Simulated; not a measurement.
C2H6AlF: frequency calculation

The run: frequency calculation of C2H6AlF. Method and program: HF/6-31G*, RHF.

The geometry was optimised with HF/6-31G*. Figures and captions count atoms from 1; the log counts them from 0 in places.

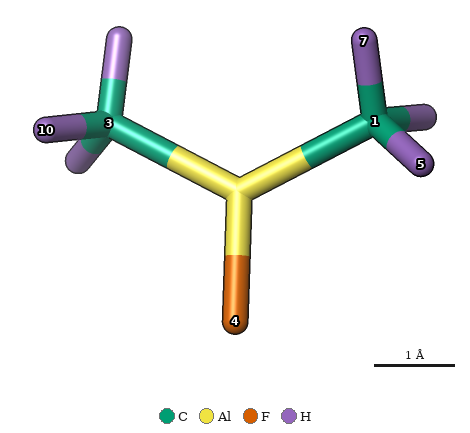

*The input geometry (stick view, seen at a tilt; atoms are numbered from 1 in the order of the input). Sticks mark near contacts.*

Bond lengths as drawn: Al–C 1.96 Å, Al–F 1.65 Å and C–H 1.09 Å.

### Input file
```yaml
crystal:
  periodic: [false, false, false]
  atoms:
    - {symbol: C, position_ang: [-0.558812, 1.428095, -0.872158]}
    - {symbol: Al, position_ang: [-0.350612, -0.443632, -0.315455]}
    - {symbol: C, position_ang: [0.842721, -1.115340, 1.092044]}
    - {symbol: F, position_ang: [-1.276249, -1.565182, -1.094887]}
    - {symbol: H, position_ang: [-0.859206, 1.512957, -1.913456]}
    - {symbol: H, position_ang: [-1.329044, 1.923528, -0.281287]}
    - {symbol: H, position_ang: [0.355262, 2.002555, -0.739481]}
    - {symbol: H, position_ang: [0.299952, -1.718111, 1.817780]}
    - {symbol: H, position_ang: [1.343020, -0.317272, 1.634816]}
    - {symbol: H, position_ang: [1.616168, -1.758997, 0.675284]}
basis:
  gaussian: {orbitals: "6-31G*"}
hamiltonian: {xc: hf}
phonons: {temperatures: {t_min: 298.15, t_max: 298.15, t_step: 1}}
```

Launch command:
```bash
dft run input.yaml --threads 1 --pin off --max-ram 3480MiB --events-out events.jsonl --progress --plain --runs-dir runs
```

### Log
```
Functional definition: HF
  name "HF"
  exchange = exact_x
  correlation = 0
835 factors; integrals over basis functions are off by at most 3.9e-4 eV
mean field evaluation 1: about -11443.7580 eV, gradient 3.8e1 eV
mean field evaluation 2: about -11443.7920 eV, gradient 3.8e1 eV
mean field evaluation 4: about -11446.7311 eV, gradient 2.8e0 eV
mean field evaluation 8: about -11446.7609 eV, gradient 1.1e-4 eV
mean field -11446.76094197 eV, -420.6607057243 hartree, gradient 9.4e-6 eV, S^2 0.000000; 0 other end points of the search recorded, 0 dependent functions left out
the calculation of the forces begins
reference -11446.76094197 eV, -420.6607057243 hartree; 20, 20 occupied and 56, 56 virtual orbitals, 835 factors
these checks for a lower state are left out or cut short: stability, starts, cluster_reference, orbital_swaps, neighbouring_geometries, increment
835 factors; integrals over basis functions are off by at most 3.9e-4 eV
mean field evaluation 16: about -11446.7608 eV, gradient 2.5e-6 eV
mean field -11446.76077976 eV, -420.6606997630 hartree, gradient 2.5e-6 eV, S^2 0.000000; 0 other end points of the search recorded, 0 dependent functions left out
[... from here on the field's lines of each further geometry are left out, up to the last ...]
the calculation of the forces begins
reference -11446.76091378 eV, -420.6607046884 hartree; 20, 20 occupied and 56, 56 virtual orbitals, 835 factors
these checks for a lower state are left out or cut short: stability, starts, cluster_reference, orbital_swaps, neighbouring_geometries, increment
835 factors; integrals over basis functions are off by at most 3.9e-4 eV
mean field -11446.76091538 eV, -420.6607047470 hartree, gradient 1.2e-6 eV, S^2 0.000000; 0 other end points of the search recorded, 0 dependent functions left out
the calculation of the forces begins
reference -11446.76091538 eV, -420.6607047470 hartree; 20, 20 occupied and 56, 56 virtual orbitals, 835 factors
Total energy: -11446.76094197 eV, -420.6607057243 hartree
Atom 0 at    -0.558812     1.428095    -0.872158 Å, force    -0.000268     0.000230     0.000059 eV/Å
Atom 1 at    -0.350612    -0.443632    -0.315455 Å, force    -0.000197    -0.000392     0.000364 eV/Å
Atom 2 at     0.842721    -1.115340     1.092044 Å, force     0.000226    -0.000151    -0.000051 eV/Å
Atom 3 at    -1.276249    -1.565182    -1.094887 Å, force    -0.000752     0.000171     0.000564 eV/Å
Atom 4 at    -0.859206     1.512957    -1.913456 Å, force     0.001386    -0.000122    -0.000283 eV/Å
Atom 5 at    -1.329044     1.923528    -0.281287 Å, force    -0.000752    -0.000123    -0.001198 eV/Å
Atom 6 at     0.355262     2.002555    -0.739481 Å, force    -0.000353     0.000419     0.001188 eV/Å
Atom 7 at     0.299952    -1.718111     1.817780 Å, force     0.000313     0.000123    -0.000030 eV/Å
Atom 8 at     1.343020    -0.317272     1.634816 Å, force     0.000403    -0.000190    -0.000282 eV/Å
Atom 9 at     1.616168    -1.758997     0.675284 Å, force    -0.000006     0.000035    -0.000331 eV/Å
Dipole moment:     0.211578     0.256509     0.178831 e Å
Vibrations: 7.53 36.92 177.61 225.24 236.82 561.21 638.00 685.14 760.84 773.59 780.67 920.19 1400.23 1402.80 1600.10 1601.34 1603.52 1604.30 3171.33 3174.33 3230.45 3232.53 3249.58 3253.65 cm⁻¹, zero-point energy 2.128060 eV
```

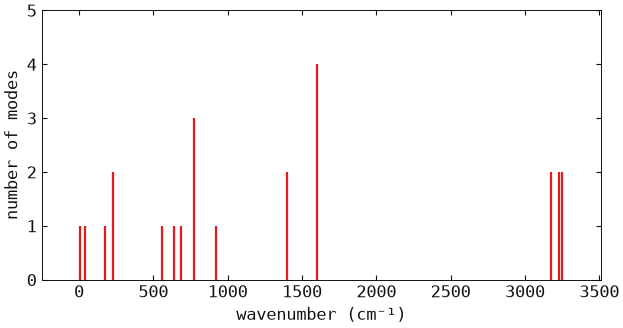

*Harmonic vibrational wavenumbers from the force constants; neighbouring modes closer than 15 cm⁻¹ are counted in one stick.*

24 modes from 8 to 3254 cm⁻¹, none imaginary.

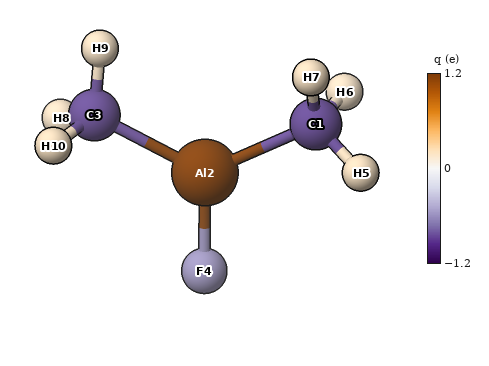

*Mulliken charges, as the colour of each atom (ball-and-stick view, seen at a tilt; atoms are numbered from 1 in the order of the input; Mulliken charges depend strongly on the basis).*

By element: C −0.83, Al +1.16, F −0.58 and H +0.17 to +0.19 e.

### Summary

```tsv
quantity	value
outcome	converged
total energy	−420.660706 hartree
basis functions	76
largest force	0.001 eV/Å
zero-point energy	0.078205 hartree
dipole moment	1.81 D
wavenumbers, lowest and highest	8 and 3254 cm⁻¹
hardware	1 thread of Arm Neoverse V2, 24 GiB of memory available, shared host
wall time	54 s
peak memory	0.13 GiB
```
